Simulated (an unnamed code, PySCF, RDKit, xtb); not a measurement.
# CH4NaOSb: a search for the lowest isomer, part 2 of 2

Task: start from the formula CH4NaOSb, draw up candidate structures, narrow them down in stages, and characterise the one that lies lowest at 298.15 K.

xtb, the unnamed code and PySCF; isolated molecules.

### Step 10. c885a at MP2/def2-TZVPP

Contents of input.yaml:

```yaml
crystal:
  periodic: [false, false, false]
  atoms:
    - symbol: C
      position_ang: [-2.489377, 1.775117, 0.654716]
    - symbol: Na
      position_ang: [-0.129243, -0.095369, -1.749180]
    - symbol: O
      position_ang: [-0.245447, 2.052774, -1.587830]
    - symbol: Sb
      position_ang: [-2.386571, 1.740008, -1.567568]
    - symbol: H
      position_ang: [-1.440050, 1.911402, 0.988234]
    - symbol: H
      position_ang: [-2.881657, 0.828142, 1.072451]
    - symbol: H
      position_ang: [-3.097924, 2.625096, 1.020440]
    - symbol: H
      position_ang: [-0.059401, 3.007174, -1.625912]
basis:
  gaussian:
    orbitals: def2-TZVPP
correlation:
  method: mp2
  frozen_orbitals: {Na: 1, H: 0, C: 1, O: 1, Sb: 4}
```

Command:

```bash
dft run input.yaml --threads 1 --pin off --max-ram 2610MiB --events-out events.jsonl --progress --plain --runs-dir runs
```

The log of the run (excerpt; [...] marks lines left out):

```text
Warning: RAYON_NUM_THREADS=1 ignored (pool sized by the plan → 1); use --threads N
Functional definition: HF
  name "HF"
[...]
1445 factors; integrals over basis functions are off by at most 1.2e-3 eV
[...]
mean field -14047.75044899 eV, -516.2453070933 hartree, gradient 2.6e-6 eV, S^2 0.000000; 3 other end points of the search recorded, 0 dependent functions left out
7 core orbitals not correlated: weight in the atoms' cores, before any rotation towards them, 1.000 or more for the frozen orbitals, at most 0.000 for the correlated occupied ones
reference -14047.75044899 eV, -516.2453070933 hartree; 19, 19 occupied and 174, 174 virtual orbitals, 1445 factors
second order -25.88900029 eV of doubles, -0.00000000 eV of singles
Total energy: -14073.63944928 eV, -517.1967103056 hartree
```

Run time: 30 s. Hardware: 1 thread of AMD EPYC (Zen 3), shared host.

### Step 11. c390b at CCSD(T)/def2-SVP

Contents of input.yaml:

```yaml
basis:
  gaussian:
    orbitals: def2-SVP
crystal:
  periodic: [false, false, false]
  atoms:
    - {symbol: C, position_ang: [-0.017601, 1.908557, 0.538076]}
    - {symbol: Na, position_ang: [3.399790, 1.330425, 1.080332]}
    - {symbol: O, position_ang: [1.297962, 1.408692, 0.515319]}
    - {symbol: Sb, position_ang: [1.524736, -0.729329, 0.292178]}
    - {symbol: H, position_ang: [0.010795, 3.023242, 0.552293]}
    - {symbol: H, position_ang: [-0.607947, 1.599294, -0.357580]}
    - {symbol: H, position_ang: [-0.589215, 1.574502, 1.438890]}
    - {symbol: H, position_ang: [1.181144, -0.985285, 1.995396]}
correlation:
  method: ccsd_t
  frozen_orbitals: {Na: 1, H: 0, C: 1, O: 1, Sb: 4}
```

Command:

```bash
dft run input.yaml --threads 1 --pin off --max-ram 2610MiB --events-out events.jsonl --progress --plain --runs-dir runs
```

The log of the run (excerpt; [...] marks lines left out):

```text
Warning: RAYON_NUM_THREADS=1 ignored (pool sized by the plan → 1); use --threads N
[... 2 set-up lines as earlier in the session ...]
[...]
952 factors; integrals over basis functions are off by at most 1.3e-3 eV
[...]
mean field -14041.85829724 eV, -516.0287745101 hartree, gradient 2.3e-6 eV, S^2 0.000000; 0 other end points of the search recorded, 0 dependent functions left out
7 core orbitals not correlated: weight in the atoms' cores, before any rotation towards them, 1.000 or more for the frozen orbitals, at most 0.000 for the correlated occupied ones
reference -14041.85829724 eV, -516.0287745101 hartree; 19, 19 occupied and 63, 63 virtual orbitals, 952 factors
second order -12.43875763 eV of doubles, -0.00000000 eV of singles
cycle   1  -12.88565545 eV  change   -4.5e-1 eV  update   1.0e-1
[...]
cycle  11  -13.39300419 eV  change    8.6e-6 eV  update   3.1e-5
perturbative correction -0.38029405 eV, -0.0139755485 hartree
Total energy: -14055.63159548 eV, -516.5349338845 hartree
```

Run time: 39 s. Hardware: 1 thread of AMD EPYC (Zen 3), shared host.

### Step 12. Putting it together

Energies in kcal/mol from c885a; G adds the thermal terms to the CCSD(T)/def2-SVP + MP2/def2-TZVPP - MP2/def2-SVP energy. The columns left of the relaxed level are at the tight-binding geometries.

| label | SMILES | spin | GFN2-xTB | HF/STO-3G | r2SCAN-D4/def2-SVP | PBE-D3(BJ)/def2-SVP | HF/def2-SVP | MP2/def2-SVP | CCSD(T)/def2-SVP + MP2/def2-TZVPP - MP2/def2-SVP | G | share at equilibrium | T1 |
| --- | --- | --- | --- | --- | --- | --- | --- | --- | --- | --- | --- | --- |
| c885a | [CH3][Sb]1[OH][Na]1 ‡ | singlet | 0.0 | 0.0 | 0.0 | 0.0 | 0.0 | 0.0 | 0.0 | 0.0 | 100.0 % | 0.012 |
| c390b | [CH3][O]1[Na][SbH]1 ‡ | singlet | 3.1 | 6.6 | 9.2 | 8.9 | 5.9 | 10.1 | 13.5 | 13.0 | < 0.1 % | 0.012 |

‡ marks the bonded skeleton alone, with all bonds drawn single: no Lewis structure was assigned that passes a check against the bond lengths.

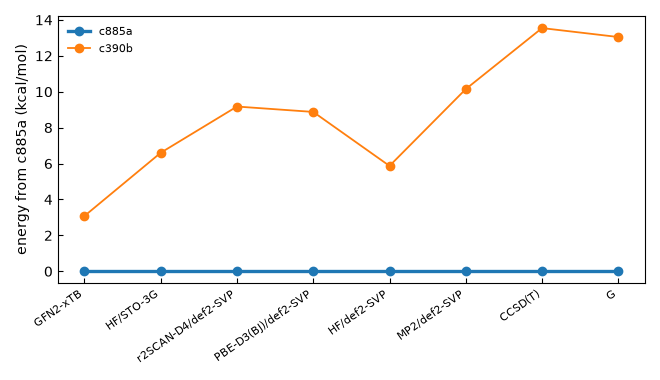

The finalists at each level, measured from c885a.

Lowest found: c885a, `[CH3][Sb]1[OH][Na]1` ‡, a singlet of point group C1. Bond lengths: Na2–O3 2.157 Å, C1–Sb4 2.225 Å, Na2–Sb4 2.915 Å, O3–Sb4 2.164 Å, C1–H5 1.109 Å, C1–H6 1.107 Å, C1–H7 1.107 Å, O3–H8 0.973 Å. Some angles: Na2–O3–Sb4 84.8°, O3–Na2–Sb4 47.7°, C1–Sb4–Na2 96.2°, C1–Sb4–O3 93.0°, Na2–Sb4–O3 47.5°, Na2–O3–H8 164.4°, Sb4–O3–H8 109.3°, Sb4–C1–H5 105.0°, Sb4–C1–H6 112.3°, Sb4–C1–H7 111.6°.

```xyz
8

C    -2.4894    1.7751    0.6547
Na   -0.1292   -0.0954   -1.7492
O    -0.2454    2.0528   -1.5878
Sb   -2.3866    1.7400   -1.5676
H    -1.4401    1.9114    0.9882
H    -2.8817    0.8281    1.0725
H    -3.0979    2.6251    1.0204
H    -0.0594    3.0072   -1.6259
```

‡ marks the bonded skeleton alone, with all bonds drawn single: no Lewis structure was assigned that passes a check against the bond lengths.

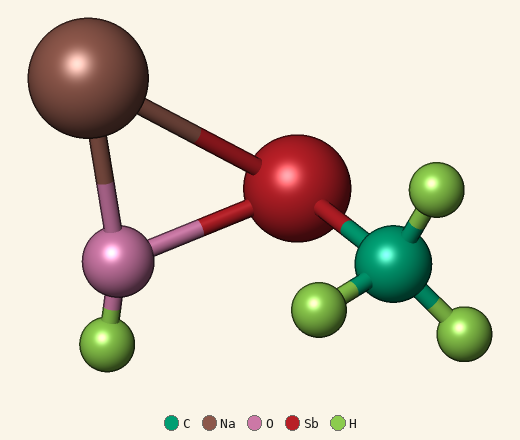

The lowest structure found, seen from a chosen angle (carbon teal, sodium brown, oxygen pink, antimony red, hydrogen green).

### Step 13. Density, orbitals and dipole (PBE0/def2-TZVPD)

Contents of input.yaml:

```yaml
basis:
  gaussian: {orbitals: def2-TZVPD}
crystal:
  periodic: [false, false, false]
  atoms:
    - {symbol: C, position_ang: [-2.489377, 1.775117, 0.654716]}
    - {symbol: Na, position_ang: [-0.129243, -0.095369, -1.749180]}
    - {symbol: O, position_ang: [-0.245447, 2.052774, -1.587830]}
    - {symbol: Sb, position_ang: [-2.386571, 1.740008, -1.567568]}
    - {symbol: H, position_ang: [-1.440050, 1.911402, 0.988234]}
    - {symbol: H, position_ang: [-2.881657, 0.828142, 1.072451]}
    - {symbol: H, position_ang: [-3.097924, 2.625096, 1.020440]}
    - {symbol: H, position_ang: [-0.059401, 3.007174, -1.625912]}
hamiltonian: {xc: {name: PBE0}}
output: {forces: true, orbitals: {seedname: orbitals}}
```

Command:

```bash
dft run input.yaml --threads 1 --pin off --max-ram 2610MiB --events-out events.jsonl --progress --plain --runs-dir runs
```

The log of the run (excerpt; [...] marks lines left out):

```text
Warning: RAYON_NUM_THREADS=1 ignored (pool sized by the plan → 1); use --threads N
Functional definition: PBE0
  name "PBE0"
[...]
1375 factors; their error is unknown
[...]
mean field -14099.19858956 eV, -518.1359913863 hartree, gradient 4.3e-5 eV, S^2 0.000000; 0 other end points of the search recorded, 0 dependent functions left out
[...]
reference -14099.19863833 eV, -518.1359931786 hartree; 26, 26 occupied and 178, 178 virtual orbitals, 1375 factors
[...]
Atom 3 at    -2.386571     1.740008    -1.567568 Å, force     0.503779     0.016975     0.450107 eV/Å
Atom 4 at    -1.440050     1.911402     0.988234 Å, force    -0.511772    -0.071773    -0.127506 eV/Å
Atom 5 at    -2.881657     0.828142     1.072451 Å, force     0.187731     0.468917    -0.217272 eV/Å
Atom 6 at    -3.097924     2.625096     1.020440 Å, force     0.310165    -0.431105    -0.199885 eV/Å
Atom 7 at    -0.059401     3.007174    -1.625912 Å, force    -0.120993    -0.798033     0.026501 eV/Å
Dipole moment:     0.943644    -0.769474    -0.082719 e Å
```

Wall time 33 s (1 thread of AMD EPYC (Zen 3), shared host); peak memory 0.53 GiB.

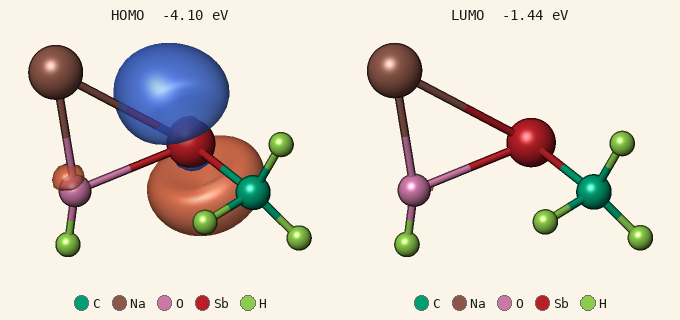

Frontier orbitals of this run, surfaces at ±0.2 Å^-3/2.

### Step 14. Frequencies after a tight-binding relaxation (GFN2-xTB)

Contents of start.xyz:

```xyz
8
c885a
C     -2.489377     1.775117     0.654716
Na    -0.129243    -0.095369    -1.749180
O     -0.245447     2.052774    -1.587830
Sb    -2.386571     1.740008    -1.567568
H     -1.440050     1.911402     0.988234
H     -2.881657     0.828142     1.072451
H     -3.097924     2.625096     1.020440
H     -0.059401     3.007174    -1.625912
```

Command:

```bash
xtb start.xyz --gfn 2 --ohess tight
```

The log of the run (excerpt; [...] marks lines left out):

```text
[...]
         ::                     SUMMARY                     ::
         :::::::::::::::::::::::::::::::::::::::::::::::::::::
         :: total energy             -10.703118143832 Eh    ::
         :: gradient norm              0.000193541012 Eh/a0 ::
         :: HOMO-LUMO gap              0.970509410840 eV    ::
         ::.................................................::
         :: SCC energy               -10.780052065205 Eh    ::
         :: -> isotropic ES            0.083052423523 Eh    ::
         :: -> anisotropic ES         -0.007745776730 Eh    ::
         :: -> anisotropic XC         -0.000306389683 Eh    ::
         :: -> dispersion             -0.004254376826 Eh    ::
         :: repulsion energy           0.076933921372 Eh    ::
         :: add. restraining           0.000000000000 Eh    ::
         :: total charge              -0.000000000000 e     ::
         :::::::::::::::::::::::::::::::::::::::::::::::::::::
[...]
          | TOTAL ENERGY              -10.703118143756 Eh   |
          | TOTAL ENTHALPY            -10.646800094177 Eh   |
          | TOTAL FREE ENERGY         -10.688261920551 Eh   |
          | GRADIENT NORM               0.000193545521 Eh/α |
[...]
```

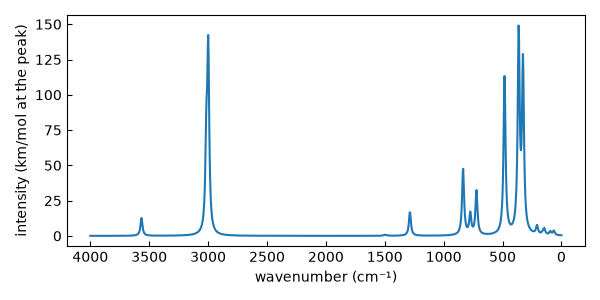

Harmonic infrared spectrum, unscaled, lines broadened by 10 cm⁻¹.

### Step 15. Electronic excitations (TD-CAM-B3LYP/def2-SVPD)

An in-house driver calls PySCF's response routines at TD-CAM-B3LYP/def2-SVPD; it has no typed input.

The log of the run:

```text
coarse grid: 34392 points
cycle   1  E = -516.3604112283  dE = -2.415e+01  |g| = 2.634e+00  |ddm| = 1.134e+01
cycle   2  E = -514.5776824348  dE =  1.783e+00  |g| = 2.805e+00  |ddm| = 1.647e+01
cycle   3  E = -517.9310813560  dE = -3.353e+00  |g| = 5.858e-01  |ddm| = 1.463e+01
cycle   4  E = -518.0847744944  dE = -1.537e-01  |g| = 2.213e-01  |ddm| = 1.624e+00
cycle   5  E = -518.0916067981  dE = -6.832e-03  |g| = 1.721e-01  |ddm| = 4.233e-01
cycle   6  E = -518.0972396672  dE = -5.633e-03  |g| = 2.225e-02  |ddm| = 1.490e-01
cycle   7  E = -518.0973649406  dE = -1.253e-04  |g| = 1.154e-02  |ddm| = 4.431e-02
cycle   8  E = -518.0974070555  dE = -4.211e-05  |g| = 2.787e-03  |ddm| = 1.810e-02
cycle   9  E = -518.0974112214  dE = -4.166e-06  |g| = 6.522e-04  |ddm| = 8.686e-03
final grid: 69264 points
cycle  10  E = -518.0974321402  dE = -4.295e-07  |g| = 4.519e-04  |ddm| = 3.119e-03
cycle  11  E = -518.0974322244  dE = -8.423e-08  |g| = 4.242e-04  |ddm| = 1.797e-03
cycle  12  E = -518.0974322855  dE = -6.109e-08  |g| = 8.784e-05  |ddm| = 5.623e-04
cycle  13  E = -518.0974322989  dE = -1.336e-08  |g| = 5.903e-05  |ddm| = 4.601e-04
cycle  14  E = -518.0974323042  dE = -5.286e-09  |g| = 3.090e-05  |ddm| = 4.304e-04
cycle  15  E = -518.0974323048  dE = -6.299e-10  |g| = 8.181e-06  |ddm| = 1.119e-04
converged SCF energy = -518.0974323048

Static polarisability (au): isotropic 104.077, principal 77.305 93.034 141.893

Singlet excitations
state   eV       nm        f      main configurations
  1   1.9664    630.5   0.04855   H->L 0.62, H->L+1 0.24
  2   2.6124    474.6   0.11692   H->L+1 0.41, H->L 0.36, H->L+4 0.20
  3   3.3222    373.2   0.03706   H->L+2 0.85, H->L+6 0.08
  4   3.8362    323.2   0.11252   H->L+3 0.61, H->L+1 0.21, H->L+4 0.10
  5   3.9347    315.1   0.00678   H->L+4 0.55, H->L+3 0.20, H->L+1 0.10
  6   4.3234    286.8   0.02182   H-1->L 0.73, H-1->L+1 0.11
  7   4.3495    285.1   0.03526   H->L+6 0.75
  8   5.0464    245.7   0.01044   H-1->L+1 0.42, H-1->L+4 0.19, H-1->L 0.16

Triplet excitations (Tamm-Dancoff, eV): 1.3701 2.1467 3.0533
```

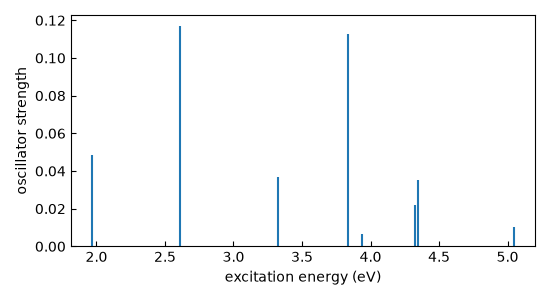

Vertical excitations as sticks.

The roots found:

| excited state | energy (eV) | strength |
| --- | --- | --- |
| 1 | 1.966 | 0.0486 |
| 2 | 2.612 | 0.1169 |
| 3 | 3.322 | 0.0371 |
| 4 | 3.836 | 0.1125 |
| 5 | 3.935 | 0.0068 |
| 6 | 4.323 | 0.0218 |
| 7 | 4.349 | 0.0353 |
| 8 | 5.046 | 0.0104 |

### Step 16. The cation at the same geometry (PBE0/def2-TZVPD)

Contents of input.yaml:

```yaml
basis:
  gaussian: {orbitals: def2-TZVPD}
crystal:
  periodic: [false, false, false]
  atoms:
    - symbol: C
      position_ang: [-2.489377, 1.775117, 0.654716]
    - symbol: Na
      position_ang: [-0.129243, -0.095369, -1.749180]
    - symbol: O
      position_ang: [-0.245447, 2.052774, -1.587830]
    - symbol: Sb
      position_ang: [-2.386571, 1.740008, -1.567568]
    - symbol: H
      position_ang: [-1.440050, 1.911402, 0.988234]
    - symbol: H
      position_ang: [-2.881657, 0.828142, 1.072451]
    - symbol: H
      position_ang: [-3.097924, 2.625096, 1.020440]
    - symbol: H
      position_ang: [-0.059401, 3.007174, -1.625912]
total_charge: 1
magnetization: {spin_polarized: true, initial_magnetization: 1}
hamiltonian: {xc: {name: PBE0}}
```

Command:

```bash
dft run input.yaml --threads 1 --pin off --max-ram 2610MiB --events-out events.jsonl --progress --plain --runs-dir runs
```

The log of the run (excerpt; [...] marks lines left out):

```text
Warning: RAYON_NUM_THREADS=1 ignored (pool sized by the plan → 1); use --threads N
[... 2 set-up lines as earlier in the session ...]
[...]
1375 factors; their error is unknown
[...]
mean field -14093.32405470 eV, -517.9201062120 hartree, gradient 2.9e-5 eV, S^2 0.755248; 0 other end points of the search recorded, 0 dependent functions left out
reference -14093.32409530 eV, -517.9201077042 hartree; 26, 25 occupied and 178, 179 virtual orbitals, 1375 factors
Total energy: -14093.32409530 eV, -517.9201077042 hartree
```

It took 46 s on 1 thread of AMD EPYC (Zen 3), shared host; peak memory 0.64 GiB.

Difference from the parent: 5.87 eV.

### Step 17. The anion at the same geometry (PBE0/def2-TZVPD)

Contents of input.yaml:

```yaml
crystal:
  periodic: [false, false, false]
  atoms:
    - {symbol: C, position_ang: [-2.489377, 1.775117, 0.654716]}
    - {symbol: Na, position_ang: [-0.129243, -0.095369, -1.749180]}
    - {symbol: O, position_ang: [-0.245447, 2.052774, -1.587830]}
    - {symbol: Sb, position_ang: [-2.386571, 1.740008, -1.567568]}
    - {symbol: H, position_ang: [-1.440050, 1.911402, 0.988234]}
    - {symbol: H, position_ang: [-2.881657, 0.828142, 1.072451]}
    - {symbol: H, position_ang: [-3.097924, 2.625096, 1.020440]}
    - {symbol: H, position_ang: [-0.059401, 3.007174, -1.625912]}
basis:
  gaussian: {orbitals: def2-TZVPD}
scf: {lower_state_search: "off"}
total_charge: -1
magnetization: {spin_polarized: true, initial_magnetization: 1}
hamiltonian: {xc: {name: PBE0}}
```

Command:

```bash
dft run input.yaml --threads 1 --pin off --max-ram 2610MiB --events-out events.jsonl --progress --plain --runs-dir runs
```

The log of the run (excerpt; [...] marks lines left out):

```text
Warning: RAYON_NUM_THREADS=1 ignored (pool sized by the plan → 1); use --threads N
[... 2 set-up lines as earlier in the session ...]
[...]
1375 factors; their error is unknown
[...]
mean field -14099.71221431 eV, -518.1548667478 hartree, gradient 5.2e-6 eV, S^2 0.755416; 0 other end points of the search recorded, 0 dependent functions left out
reference -14099.71229736 eV, -518.1548697996 hartree; 27, 26 occupied and 177, 178 virtual orbitals, 1375 factors
Total energy: -14099.71229736 eV, -518.1548697996 hartree
Checks for a lower state left out: stability, starts, cluster_reference, orbital_swaps, neighbouring_geometries, increment
```

Run time: 33 s. Hardware: 1 thread of AMD EPYC (Zen 3), shared host; peak memory 0.57 GiB.

Parent less the species with the added electron: 0.51 eV.

### Step 18. The triplet at the same geometry (PBE0/def2-TZVPD)

Edit input.yaml of step 17 so:

```diff
@@ -13,5 +13,3 @@
   gaussian: {orbitals: def2-TZVPD}
-scf: {lower_state_search: "off"}
-total_charge: -1
-magnetization: {spin_polarized: true, initial_magnetization: 1}
-hamiltonian: {xc: {name: PBE0}}
+magnetization: {spin_polarized: true, initial_magnetization: 2}
+hamiltonian: {xc: pbe0}
```

Command:

```bash
dft run input.yaml --threads 1 --pin off --max-ram 2610MiB --events-out events.jsonl --progress --plain --runs-dir runs
```

The log of the run (excerpt; [...] marks lines left out):

```text
Warning: RAYON_NUM_THREADS=1 ignored (pool sized by the plan → 1); use --threads N
[... 2 set-up lines as earlier in the session ...]
[...]
1375 factors; their error is unknown
[...]
mean field -14097.89493298 eV, -518.0880828906 hartree, gradient 6.5e-5 eV, S^2 2.006016; 1 other end points of the search recorded, 0 dependent functions left out
reference -14097.89498766 eV, -518.0880849000 hartree; 27, 25 occupied and 177, 179 virtual orbitals, 1375 factors
Total energy: -14097.89498766 eV, -518.0880849000 hartree
```

Run time: 49 s. Hardware: 1 thread of AMD EPYC (Zen 3), shared host; peak memory 0.65 GiB.

It lies 1.30 eV above the singlet.

### Step 19. Stability of the closed-shell solution (PBE0/def2-SVP)

Contents of run.py:

```python
# [CH3][Sb]1[OH+][Na-]1
from pyscf import gto, dft

mol = gto.Mole()
mol.atom = '''
C     -2.489377     1.775117     0.654716
Na    -0.129243    -0.095369    -1.749180
O     -0.245447     2.052774    -1.587830
Sb    -2.386571     1.740008    -1.567568
H     -1.440050     1.911402     0.988234
H     -2.881657     0.828142     1.072451
H     -3.097924     2.625096     1.020440
H     -0.059401     3.007174    -1.625912
'''
mol.basis = 'def2-svp'
mol.spin = 0
mol.ecp = {'Sb': 'def2-svp'}
mol.max_memory = 1860
mol.verbose = 3
mol.build()

mf = dft.RKS(mol, xc='pbe0')
mf = mf.density_fit(auxbasis='def2-universal-jkfit')
mf.grids.level = 3
mf.max_cycle = 100
mf.kernel()
if not mf.converged:
    mf = mf.newton().run(mf.mo_coeff, mf.mo_occ)

e_tot = mf.e_tot
print('E = %.10f Eh' % e_tot)
mo_i, mo_e, stable_i, stable_e = mf.stability(internal=True, external=True, return_status=True)
print('stable: internal', stable_i, 'external', stable_e)
```

Command:

```bash
OMP_NUM_THREADS=1 python run.py
```

The log of the run:

```text
converged SCF energy = -517.927987077568
E = -517.9279870776 Eh
<class 'pyscf.df.df_jk.DFRKS'> wavefunction is stable in the internal stability analysis
<class 'pyscf.df.df_jk.DFRKS'> wavefunction is stable in the real -> complex stability analysis
<class 'pyscf.df.df_jk.DFRKS'> wavefunction is stable in the RHF/RKS -> UHF/UKS stability analysis
stable: internal True external True
```

### Step 20. Outcome

What follows sums up all 2 parts.

| quantity | value |
| --- | --- |
| lowest structure found | [CH3][Sb]1[OH][Na]1 ‡, singlet, C1 |
| next finalist | [CH3][O]1[Na][SbH]1 ‡, singlet, 13.0 kcal/mol higher in G |
| share at equilibrium, among the finalists | 100.0 % |
| funnel | 71 starts, 53 minima at GFN2-xTB, 15 screening runs, 4 relaxed, 2 ranked |
| harmonic wavenumbers, lowest and highest (PBE-D3(BJ)/def2-SVP) | 74 and 3746 cm⁻¹ |
| rotational constants, same geometry | 0.1582, 0.0707, 0.06336 cm⁻¹ |
| dipole moment (PBE0/def2-TZVPD) | 5.86 D |
| HOMO energy (PBE0/def2-TZVPD) | -4.10 eV |
| LUMO energy (PBE0/def2-TZVPD) | -1.44 eV |
| HOMO–LUMO gap (PBE0/def2-TZVPD) | 2.66 eV |
| lowest excitation (TD-CAM-B3LYP/def2-SVPD) | 1.97 eV (f = 0.049) |
| strongest of the states computed, same level | 2.61 eV (f = 0.117) |
| lowest triplet excitation, same level, Tamm-Dancoff | 1.37 eV |
| vertical ionisation energy | 5.87 eV |
| vertical electron affinity | 0.51 eV |
| vertical triplet less singlet | +1.30 eV |

`[CH3][Sb]1[OH][Na]1` ‡ comes out lowest. The margin of 13.0 kcal/mol over the next finalist is beyond the usual error of the last level; it says nothing of structures that weren't ranked. HF/STO-3G, r2SCAN-D4/def2-SVP, PBE-D3(BJ)/def2-SVP, HF/def2-SVP and MP2/def2-SVP already put its bonding pattern lowest among the structures in one piece; GFN2-xTB favours the singlet [CH3][Sb]1[O][NaH]1 ‡ (c599a, not a finalist). Spin-orbit coupling, which matters for elements this heavy, is left out. One minimum inside the window was never screened. The search is not exhaustive (a finite list of starts, one conformer a finalist), so a lower isomer can't be ruled out. Patterns outside the rules of the enumeration were met only by chance. Bonds to the alkali or alkaline-earth atom are largely ionic, and its place along soft bends is ill-defined.

‡ marks the bonded skeleton alone, with all bonds drawn single: no Lewis structure was assigned that passes a check against the bond lengths.
